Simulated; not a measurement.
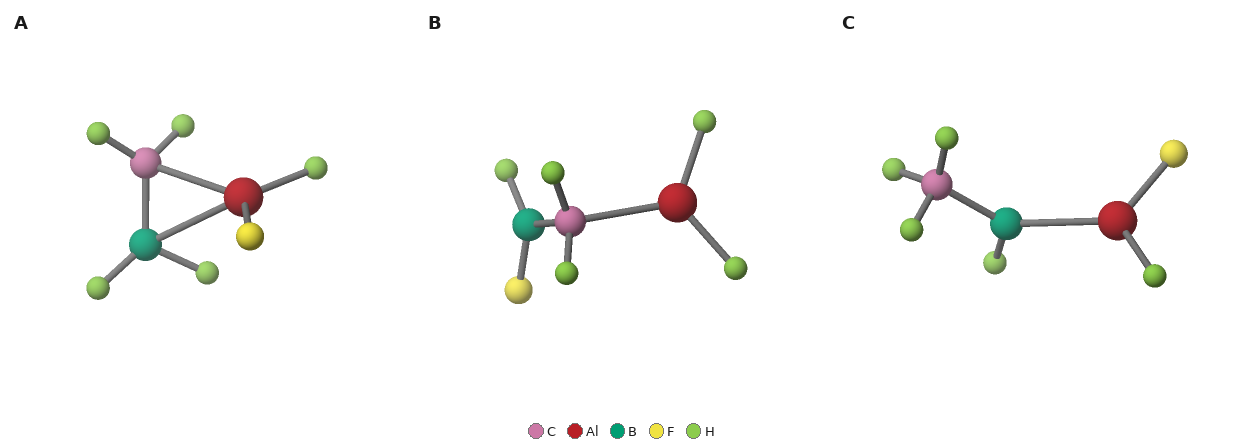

3 stationary structures of one formula. Geometries: PBE0-D4/def2-TZVP. Electronic energies: PBE-D4/def2-TZVPP, without zero-point energy. No frequency run is at hand to confirm each as a minimum. Each is one conformer, not always the lowest.

Question: Which structure is the most stable?

Answer: A is lowest; B lies 48.3 kJ/mol above it, C lies 69.7 kJ/mol above it.

Cost: 3 timed runs behind this (PBE-D4/def2-TZVPP; inputs of 9 atoms) took 1.2 to 1.6 s of wall time each, on 2 threads of Intel Xeon 6975P-C. The hosts were shared with other jobs. The program was a development build.
